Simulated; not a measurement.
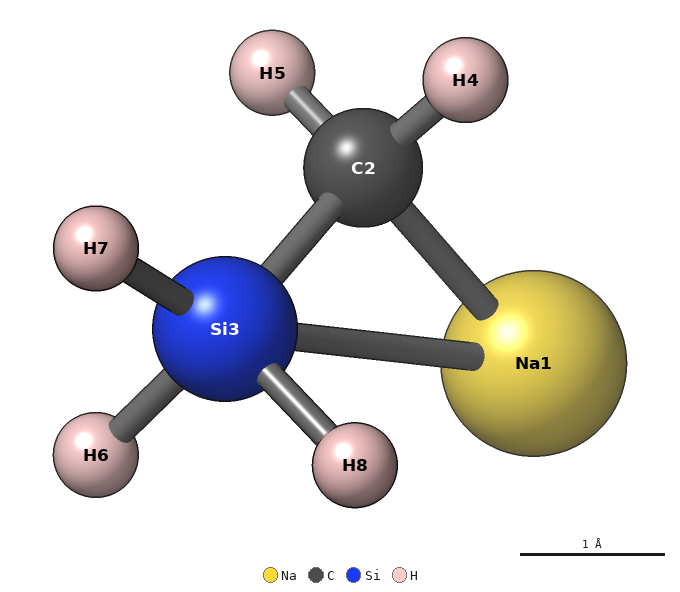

The view is orthographic, and the bar gives the scale. Computed geometry: PBE0-D4/def2-TZVP optimisation. No frequency run is at hand to confirm it as a minimum.

Reconstruct the coordinates (Å) as seen: x to the right, y up, z towards the viewer, origin at the mean of the atomic positions.

```xyz
8
CH5NaSi
Na   1.62  -0.63  -1.90
C    0.43   0.73  -0.47
Si  -0.53  -0.39   0.59
H    1.15   1.34   0.09
H   -0.20   1.39  -1.07
H   -1.43  -1.27  -0.23
H   -1.43   0.17   1.66
H    0.38  -1.34   1.33
```

Timing: a run of the PBE0-D4/def2-TZVP relaxation behind this (8 atoms in its input) took 22 s on 2 threads of Arm Neoverse V2. The host was shared, and the program was a development build.
